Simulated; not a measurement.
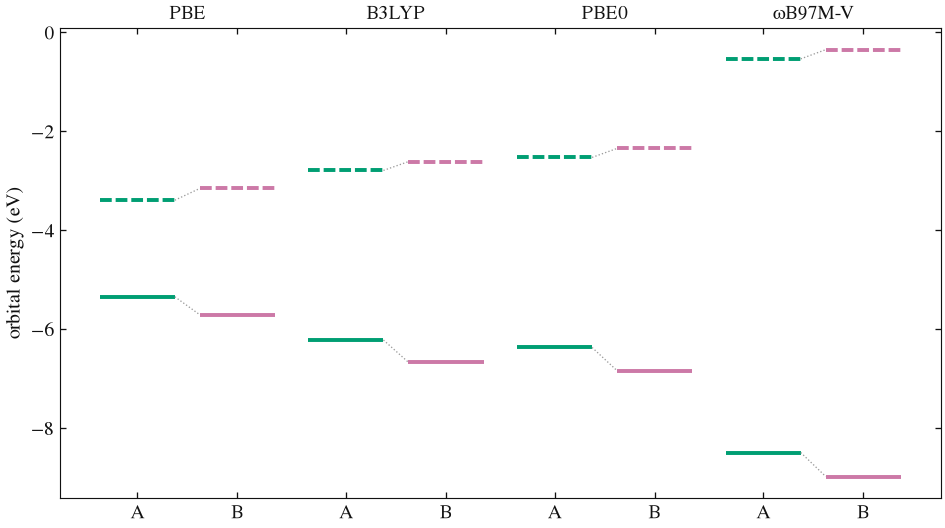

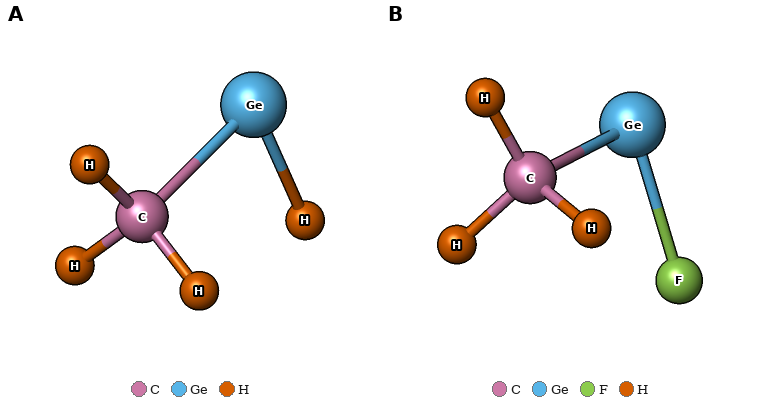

One change: A, CH₄Ge (SMILES [CH3][GeH]), becomes B, CH₃FGe (SMILES [CH3][Ge][F]). H on Ge is replaced by F. HOMO (solid) and LUMO (dashed) computed in def2-TZVPP at PBE0-D4/def2-TZVP geometries, both minima by their frequencies, gas phase.

Question: What does the change do to HOMO and LUMO?

Answer: PBE: the HOMO falls by 0.36 eV, the LUMO rises by 0.24 eV, and the separation goes from 1.95 to 2.56 eV. B3LYP: the HOMO falls by 0.45 eV, the LUMO rises by 0.18 eV, and the separation goes from 3.43 to 4.06 eV. PBE0: the HOMO falls by 0.47 eV, the LUMO rises by 0.18 eV, and the separation goes from 3.84 to 4.50 eV. ωB97M-V: the HOMO falls by 0.49 eV, the LUMO rises by 0.19 eV, and the separation goes from 7.96 to 8.63 eV.

Question: Do the functionals agree on the effect?

Answer: They agree on the direction for both levels; the HOMO shift lies between −0.49 and −0.36 eV and the LUMO shift between 0.18 and 0.24 eV, while the separations themselves differ by up to 6.1 eV between functionals.
